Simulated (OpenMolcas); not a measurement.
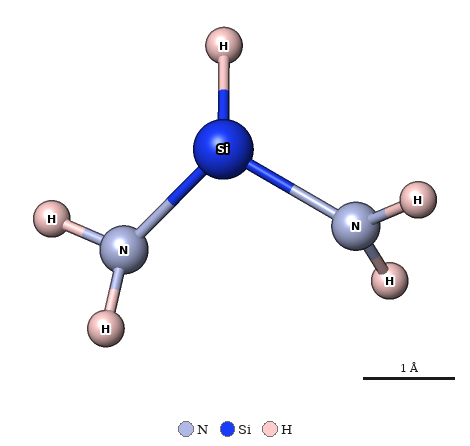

**Figure 1.** The structure as given in the input (ball-and-stick view, seen at a tilt). Bond lengths as drawn: H–N 1.00 to 1.01 Å, H–Si 1.50 Å and N–Si 1.71 to 1.72 Å.

## SiN2H5: single-point calculation (part 1 of 3)

SiN2H5, multiplicity 2, SMILES N[SiH]N, computed with CASSCF/ANO-RCC-VDZP, DKH2 (OpenMolcas 26.06).

The geometry comes from this level: PBE0-D4/def2-TZVP.

The program's output:
```
--- Start Module: gateway ---

                                              &GATEWAY

                       available to each process: 1.9 GB of memory, 1 thread

++    Symmetry information:
      ---------------------

                    Character Table for C1

                             E
                    a        1  x, y, xy, Rz, z, xz, Ry, yz, Rx, I
--

++    Basis set information:
      ----------------------

      Basis set label: N.ANO-RCC...2S1P.

      Electronic valence basis set:
      ------------------
      Associated Effective Charge   7.000000 au
      Associated Actual Charge      7.000000 au
      Nuclear Model: Point charge

      Shell  nPrim  nBasis  Cartesian Spherical Contaminant
         s      14       2        X
         p       9       1        X

      Basis set label: SI.ANO-RCC...3S2P.

      Electronic valence basis set:
      ------------------
      Associated Effective Charge  14.000000 au
      Associated Actual Charge     14.000000 au
      Nuclear Model: Point charge

      Shell  nPrim  nBasis  Cartesian Spherical Contaminant
         s      17       3        X
         p      12       2        X

      Basis set label: N.ANO-RCC...2S1P.

      Electronic valence basis set:
      ------------------
      Associated Effective Charge   7.000000 au
      Associated Actual Charge      7.000000 au
      Nuclear Model: Point charge

      Shell  nPrim  nBasis  Cartesian Spherical Contaminant
         s      14       2        X
         p       9       1        X

      Basis set label: H.ANO-RCC...1S.

      Electronic valence basis set:
      ------------------
      Associated Effective Charge   1.000000 au
      Associated Actual Charge      1.000000 au
      Nuclear Model: Point charge

      Shell  nPrim  nBasis  Cartesian Spherical Contaminant
         s       8       1        X
--

++    Molecular structure info:
      -------------------------

                    ************************************************
                    **** Cartesian Coordinates / bohr, angstrom ****
                    ************************************************

     Center  Label                x              y              z                     x              y              z
        1      N1              -1.940749       1.175599      -1.451877             -1.027000       0.622100      -0.768300
        2      SI2              0.997208       1.095852      -0.095809              0.527700       0.579900      -0.050700
        3      N3               1.491939      -1.989126       0.803323              0.789500      -1.052600       0.425100
        4      H4              -3.435333       0.273065      -0.688994             -1.817900       0.144500      -0.364600
        5      H5              -2.450219       2.549996      -2.658467             -1.296600       1.349400      -1.406800
        6      H6               1.353800       2.558878       2.315103              0.716400       1.354100       1.225100
        7      H7               1.381012      -3.390169      -0.482258              0.730800      -1.794000      -0.255200
        8      H8               2.775819      -2.382000       2.153343              1.468900      -1.260500       1.139500

                    ***************************************
                    *    InterNuclear Distances / bohr    *
                    ***************************************

               1 N1            2 SI2           3 N3            4 H4            5 H5            6 H6
    1 N1       0.000000
    2 SI2      3.236800        0.000000
    3 N3       5.185050        3.251197        0.000000
    4 H4       1.905345        4.547117        5.623391        0.000000
    5 H5       1.898523        4.535031        6.937451        3.167600        0.000000
    6 H6       5.192076        2.842552        4.794674        6.097978        6.261552        0.000000
    7 H7       5.728917        4.518963        1.904716        6.054684        7.395930        6.573974
    8 H8       6.920991        4.507504        1.904010        7.328483        8.648096        5.143985

               7 H7            8 H8
    7 H7       0.000000
    8 H8       3.147743        0.000000

                    *******************************************
                    *    InterNuclear Distances / angstrom    *
                    *******************************************

               1 N1            2 SI2           3 N3            4 H4            5 H5            6 H6
    1 N1       0.000000
    2 SI2      1.712841        0.000000
    3 N3       2.743810        1.720460        0.000000
    4 H4       1.008265        2.406231        2.975770        0.000000
    5 H5       1.004655        2.399835        3.671141        1.676222        0.000000
    6 H6       2.747528        1.504214        2.537232        3.226911        3.313471        0.000000
    7 H7       3.031612        2.391332        1.007932        3.204001        3.913757        3.478797
    8 H8       3.662431        2.385268        1.007558        3.878066        4.576375        2.722079

               7 H7            8 H8
    7 H7       0.000000
    8 H8       1.665714        0.000000

                    **************************************
                    *    Valence Bond Angles / degree    *
                    **************************************
                          Atom centers                 Phi
                      4 H4       1 N1       5 H5       112.76
                      7 H7       3 N3       8 H8       111.47
--

            Nuclear Potential Energy            111.02871088 au

--- Stop Module: gateway /rc=_RC_ALL_IS_WELL_ ---

--- Start Module: seward ---

                                              &SEWARD

                       available to each process: 1.9 GB of memory, 1 thread

               SEWARD will generate:
                  Multipole Moment integrals up to order  2
                  Kinetic Energy integrals
                  Nuclear Attraction integrals (point charge)
                  One-Electron Hamiltonian integrals
                  Velocity integrals
                  Relativistic Douglas-Kroll-Hess integrals:
                    - Parametrization         : EXP
                    - DKH order of Hamiltonian: 2
                    - DKH order of Properties : 0
                         - multipole moment operators
                         - electric potential operators
                         - contact operators
                  Orbital angular momentum around (  0.3480   0.3093  -0.1822 )
                  Velocity quadrupole around (  0.3480   0.3093  -0.1822 )
                  Atomic mean-field integrals
                  Two-Electron Repulsion integrals

                   Integrals are discarded if absolute value <: 1.00E-14
                   Integral cutoff threshold is set to       <: 1.00E-16

            Nuclear Potential Energy            111.02871088 au

      Basis set specifications :
      Symmetry species         a
      Basis functions           24

--- Stop Module: seward /rc=_RC_ALL_IS_WELL_ ---
--- Module seward spent 2 seconds ---

--- Start Module: rasscf ---

                                              &RASSCF

                       available to each process: 1.9 GB of memory, 1 thread

      Header of the ONEINT file:
      --------------------------

      OrdInt status: non-squared

      Cartesian coordinates in angstrom:
      -----------------------------------------------------
      No.  Label        X            Y            Z
      -----------------------------------------------------
       1   N1        -1.02700000   0.62210000  -0.76830000
       2   SI2        0.52770000   0.57990000  -0.05070000
       3   N3         0.78950000  -1.05260000   0.42510000
       4   H4        -1.81790000   0.14450000  -0.36460000
       5   H5        -1.29660000   1.34940000  -1.40680000
       6   H6         0.71640000   1.35410000   1.22510000
       7   H7         0.73080000  -1.79400000  -0.25520000
       8   H8         1.46890000  -1.26050000   1.13950000
      -----------------------------------------------------
      Nuclear repulsion energy =  111.02871088

++    Wave function specifications:
      -----------------------------

      Number of closed shell electrons          30
      Number of electrons in active shells       3
      Max number of holes in RAS1 space          0
      Max nr of electrons in RAS3 space          0
      Number of inactive orbitals               15
      Number of active orbitals                  3
      Number of secondary orbitals               6
      Spin quantum number                      0.5
      State symmetry                             1
--

++    Orbital specifications:
      -----------------------

      Symmetry species                           1
                                                 a
      Frozen orbitals                            0
      Inactive orbitals                         15
      Active orbitals                            3
      RAS1 orbitals                              0
      RAS2 orbitals                              3
      RAS3 orbitals                              0
      Secondary orbitals                         6
      Deleted orbitals                           0
      Number of basis functions                 24
--

++    CI expansion specifications:
      ----------------------------

      Number of CSFs                             8
      Number of determinants                     9
      Number of root(s) required                 1
      Root chosen for geometry opt.              1
      CI root used                               1

      highest root included in the CI            1
      max. size of the explicit Hamiltonian      8
--

++    Optimization specifications:
      ----------------------------

      RASSCF algorithm: Conventional
      Maximum number of macro iterations       200
      Maximum number of SX iterations          100
      Threshold for RASSCF energy            1.000E-08
      Threshold for max MO rotation          1.000E-01
      Threshold for max BLB element          1.000E-04
      Level shift parameter                  5.000E-01
      Make Quasi-Newton update
--

      The MO-coefficients are taken from the file:
      step1.RasOrb
      Title: RASSCF canonical orbitals for CASPT2

      Total molecular charge    0.00

      Molecular orbitals exchanged:
        In symmetry  1 :  10  16
        In symmetry  1 :  18  19

      ************************************************************************************************************************
      *                                            Wave function control section                                             *
      ************************************************************************************************************************

                                         RASSCF iterations: Energy and convergence statistics
                                         ----------------------------------------------------
```

Time and hardware: the OpenMolcas run behind this (8 atoms in its input) took 15 s (wall time) on one thread of AMD EPYC 7R43 (Zen 3). The command was `pymolcas step2.inp > step2.log`. The host was shared, so the time is rough.
